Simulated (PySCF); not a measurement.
**Excited-state calculation of C₂H₆OSi**

C₂H₆OSi, SMILES C[SiH2]C=O, computed with TDDFT PBE0/def2-SVPD, vertical, gas phase, core orbitals frozen in the response (PySCF 2.14.0).

The geometry comes from this level: GFN2-xTB.

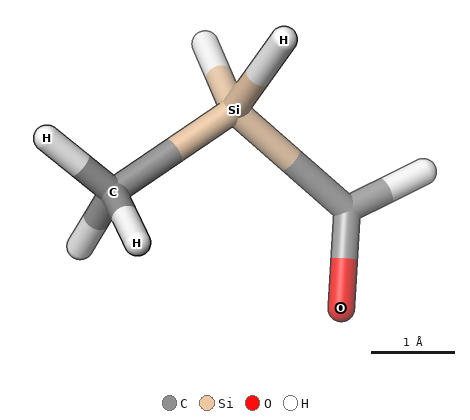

*The structure as given in the input (stick view, seen at a tilt).*

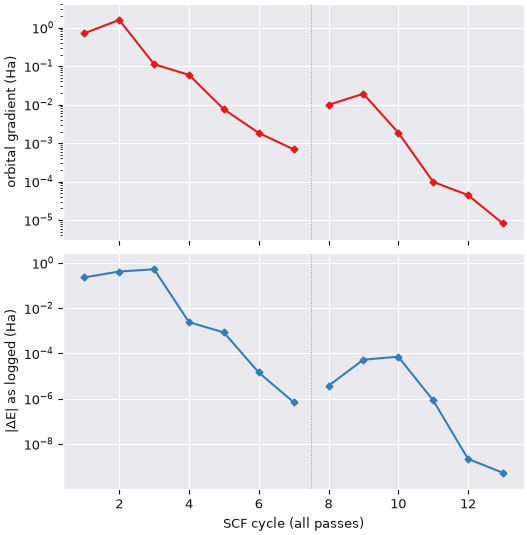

*Convergence of the self-consistent field: orbital gradient and size of the energy change against the SCF cycle. The dotted line marks the change from a coarse to the final integration grid.*

The first 7 cycles use a coarse grid, the final grid takes over at cycle 8, and the field converges after 13 cycles in all.

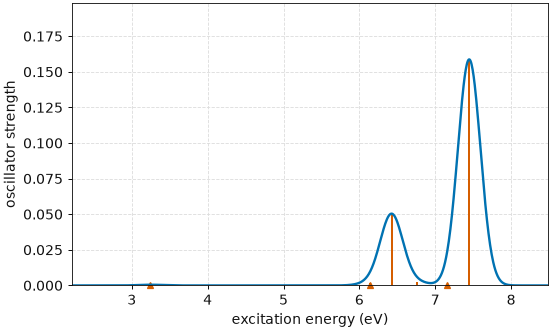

*Computed excitations as sticks (degenerate states added up, dark ones marked on the axis), with a Gaussian envelope of 0.35 eV full width at half maximum, scaled to the tallest.*

Of the 6 states the lowest lies at 3.25 eV (f = 0.001); the strongest line is at 7.45 eV, or 166 nm (f = 0.159).

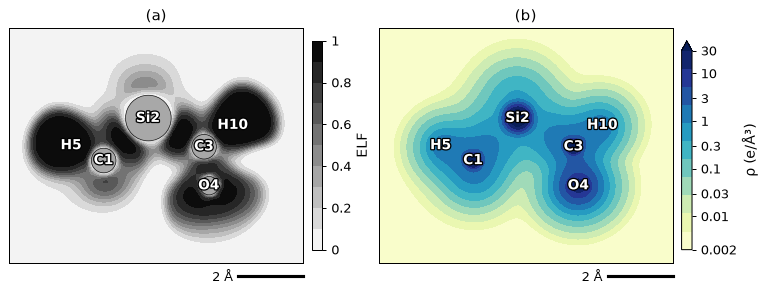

*(a) ELF; (b) total electron density on the plane of atoms Si2, C3 and O4. Grey discs, where drawn, cover atomic cores.*

C–Si (1.89 Å): ρ is about 0.93 e/Å³ halfway; the ELF peaks at about 0.95 between the atoms (a covalent bond).

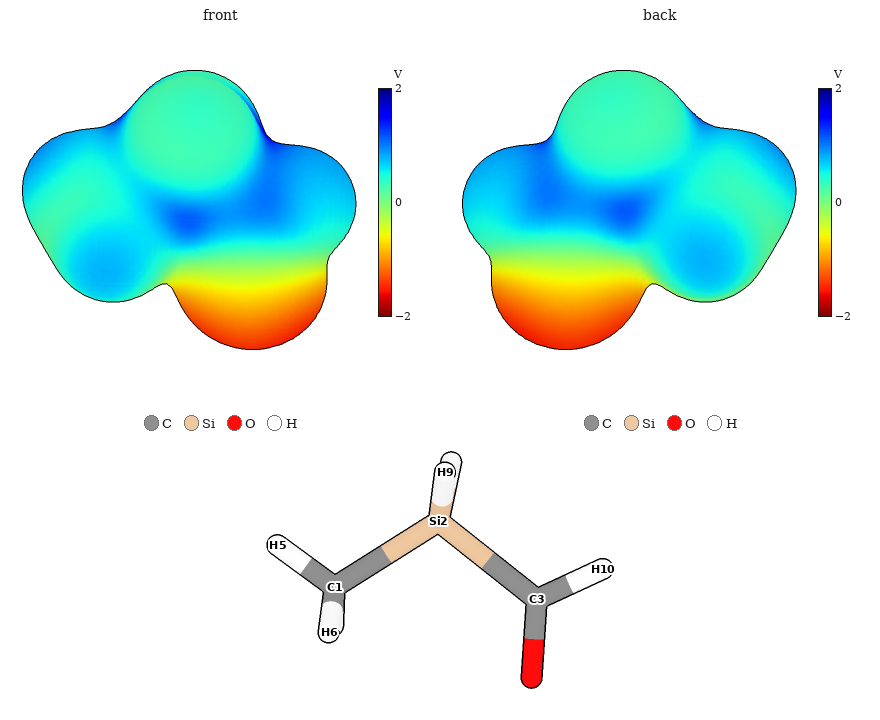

*The molecular electrostatic potential painted on the density surface at 0.002 e/bohr³, seen face on and from behind; red is negative and blue positive. The bare structure is drawn below in the same view.*

A positive charge is drawn to the negative regions and a negative charge to the positive ones. Its dipole moment is 2.19 D.

The input and output of the run follow.

**Input file**
```
{"job": {"kind": "uv", "xc": "PBE0", "basis": "def2-SVPD", "nstates": 6, "ntriplets": 2}, "charge": 0, "multiplicity": 1}
C      1.427866    -0.302886     0.027578
Si    -0.150265     0.737373     0.016905
C     -1.675919    -0.429422    -0.061906
O     -1.617056    -1.631718    -0.104853
H      2.315769     0.321786     0.073388
H      1.498538    -0.916127    -0.867476
H      1.448812    -0.974134     0.882663
H     -0.313814     1.532765     1.238562
H     -0.248084     1.607842    -1.159649
H     -2.676962     0.059175    -0.067739
```

The first line tells a small driver script what to run in PySCF; the rest is the geometry in Å.

Command:
```bash
OMP_NUM_THREADS=1 python <driver script> task.json out
```

**Log**
```
coarse grid: 8608 points
cycle   1  E = -443.8445099529  dE =  2.289e-01  |g| = 7.141e-01  |ddm| = 3.511e+00
cycle   2  E = -443.4284667516  dE =  4.160e-01  |g| = 1.584e+00  |ddm| = 2.025e+00
cycle   3  E = -443.9526867991  dE = -5.242e-01  |g| = 1.121e-01  |ddm| = 1.580e+00
cycle   4  E = -443.9550960553  dE = -2.409e-03  |g| = 5.917e-02  |ddm| = 1.558e-01
cycle   5  E = -443.9559361977  dE = -8.401e-04  |g| = 7.549e-03  |ddm| = 6.049e-02
cycle   6  E = -443.9559505319  dE = -1.433e-05  |g| = 1.836e-03  |ddm| = 9.747e-03
cycle   7  E = -443.9559512285  dE = -6.966e-07  |g| = 6.872e-04  |ddm| = 3.064e-03
final grid: 77784 points
cycle   8  E = -444.0194733013  dE = -3.699e-06  |g| = 9.885e-03  |ddm| = 4.230e-02
cycle   9  E = -444.0194206944  dE =  5.261e-05  |g| = 1.915e-02  |ddm| = 2.008e-02
cycle  10  E = -444.0194923798  dE = -7.169e-05  |g| = 1.873e-03  |ddm| = 1.375e-02
cycle  11  E = -444.0194932259  dE = -8.461e-07  |g| = 9.826e-05  |ddm| = 1.753e-03
cycle  12  E = -444.0194932281  dE = -2.179e-09  |g| = 4.453e-05  |ddm| = 1.802e-04
cycle  13  E = -444.0194932286  dE = -5.301e-10  |g| = 8.140e-06  |ddm| = 6.473e-05
converged SCF energy = -444.0194932286

Static polarisability (au): isotropic 55.748, principal 45.446 59.635 62.161

Singlet excitations
state   eV       nm        f      main configurations
  1   3.2458    382.0   0.00052   H->L 0.99
  2   6.1338    202.1   0.00155   H->L+1 0.94
  3   6.4243    193.0   0.05002   H->L+2 0.95
  4   6.7615    183.4   0.00208   H-1->L 0.99
  5   7.1545    173.3   0.00011   H->L+3 0.51, H-2->L 0.47
  6   7.4474    166.5   0.15872   H->L+3 0.37, H-2->L 0.36, H->L+4 0.15

Triplet excitations (Tamm-Dancoff, eV): 2.5102 5.6650
```

**Results in brief**

- outcome: converged
- total energy: −444.019493 hartree
- HOMO: −6.98 eV
- LUMO: −1.51 eV
- dipole moment: 2.19 D
- mean polarisability: 55.75 a.u.
- lowest singlet excitation: 3.25 eV
- hardware: 1 CPU thread, shared host
- wall time: 7.8 s
- peak memory: 0.57 GiB

Hardware: one thread of Arm Neoverse V2. The machine was shared with other jobs.
